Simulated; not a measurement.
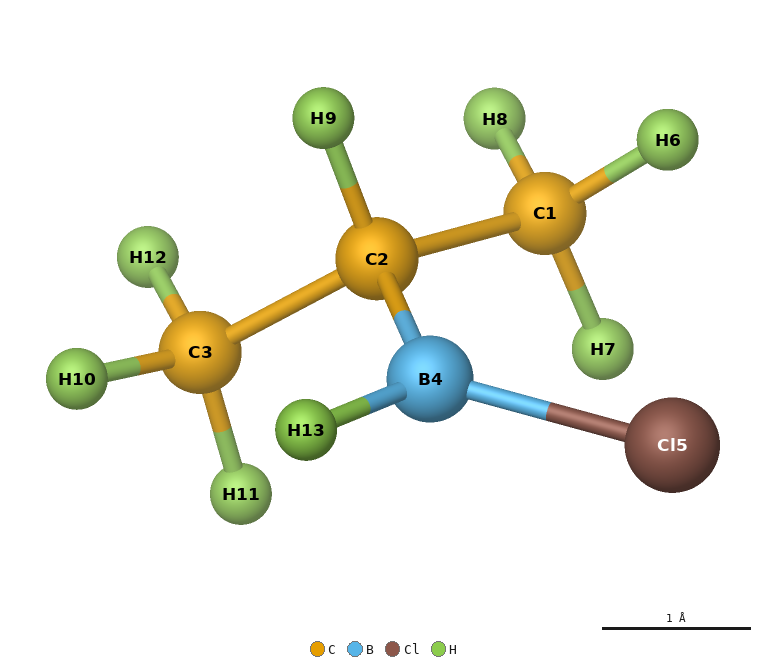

The atoms are numbered. The computed structure is the end point of a PBE0-D4/def2-TZVP optimisation.

Which atoms are bonded, and how long are the bonds?

```tsv
bond	length (Å)	order
C1–C2	1.522	single
C1–H6	1.092	single
C1–H7	1.094	single
C1–H8	1.093	single
C2–C3	1.534	single
C2–B4	1.558	single
C2–H9	1.106	single
C3–H10	1.092	single
C3–H11	1.094	single
C3–H12	1.093	single
B4–Cl5	1.750	single
B4–H13	1.195	single
```

Run time: a run of the PBE0-D4/def2-TZVP relaxation behind this (13 atoms in its input) needed 49 s of wall time on 4 threads of Arm Neoverse V1. The host was shared with other jobs. The program was a development build.
